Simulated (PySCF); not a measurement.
# C2H12N2OSi2 (SMILES CC[Si](N)(N)O[SiH3]): what the fields show

Input

```
{"job": {"kind": "nmr", "xc": "PBE0", "basis": "pcSseg-1"}, "charge": 0, "multiplicity": 1}
C      2.252356     0.257149     0.259327
C      1.096144    -0.482499     0.923635
Si    -0.403755    -0.709789    -0.213206
N     -1.652778    -1.534848     0.643653
N      0.101397    -1.541952    -1.645108
O     -1.049250     0.743565    -0.604261
Si    -1.519452     2.253799    -0.285699
H      1.916539     1.214615    -0.132981
H      2.657610    -0.325070    -0.565514
H      3.057618     0.440989     0.969830
H      0.783761     0.072896     1.808370
H      1.450282    -1.451506     1.273089
H     -2.591189    -1.453549     0.288554
H     -1.479109    -2.479887     0.940222
H      0.916473    -1.202129    -2.129324
H     -0.604402    -1.790036    -2.320616
H     -0.366063     3.019291     0.193844
H     -1.995632     2.743111    -1.579698
H     -2.580355     2.235101     0.721497
```

Command:

```sh
OMP_NUM_THREADS=1 python probes_run.py task.json out
```

Geometry: GFN2-xTB.

Computed with PBE0/pcSseg-1, SCF density, gas phase, non-relativistic in PySCF 2.14.0.

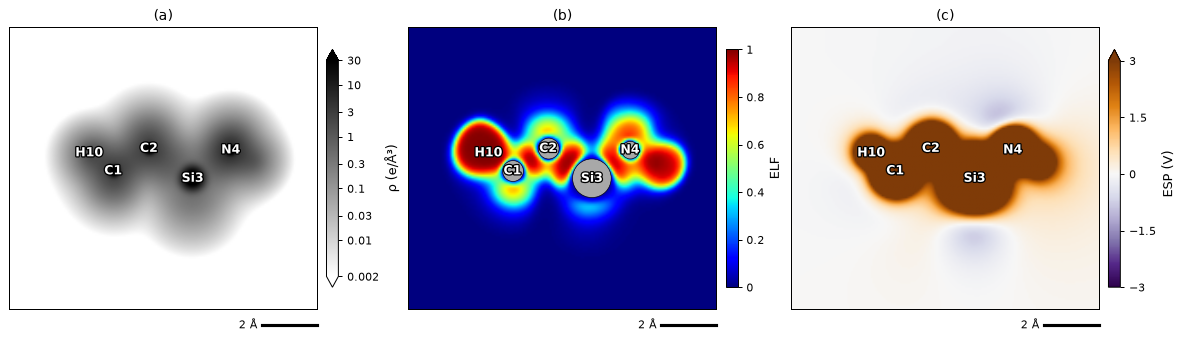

Figure 1. (a) total electron density; (b) ELF; (c) electrostatic potential on the plane of atoms C1, C2 and Si3. Grey discs cover the atomic cores in the ELF map.

Describe what can be read from this map.

Atoms in the plane: C, Si, N and H.
C–C (1.52 Å): the density is about 1.6 e/Å³ at the midpoint; the ELF peaks at about 0.95 between the atoms; a shared electron pair.
Si–N (1.72 Å): the density is about 1.1 e/Å³ at the midpoint; the ELF peaks at about 0.90 between the atoms: a shared but strongly polarised pair.
C–Si (1.90 Å): the density is about 0.97 e/Å³ at the midpoint; the ELF peaks at about 0.95 between the atoms: a covalent bond.
C–H (1.09 Å): ρ is about 2 e/Å³ halfway; the ELF climbs to about 1 towards the hydrogen, as it does in any bond to H; a covalent bond by its length.
In this plane, outside the dense part of the molecule, the potential is most negative (−0.9 V) near N4.

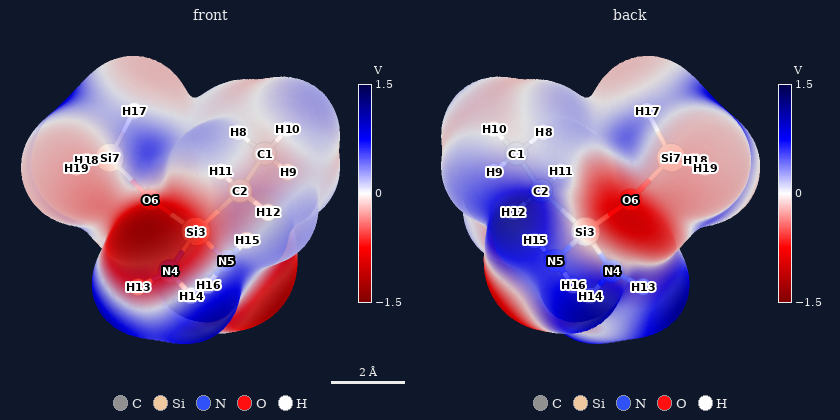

Figure 2. The molecular electrostatic potential painted on the density surface at 0.001 e/bohr³, seen from the front and from behind; red is negative and blue positive.

Describe the electrostatic potential map.

The most negative region (about −1.3 V, or −30 kcal/mol for a unit charge) lies over N4, the most positive (about +1.1 V, or +25 kcal/mol for a unit charge) over H13, H14, H15 and H16. N4 is a likely acceptor of a hydrogen bond.

What dipole moment does the calculation give?

Its dipole moment is 1.02 D.

The PBE0/pcSseg-1 NMR shielding run behind this (19 atoms in its input) took 73 s (wall time) on one thread of Arm Neoverse N1, with a peak memory of 0.91 GiB. The host was shared, so the time is rough.
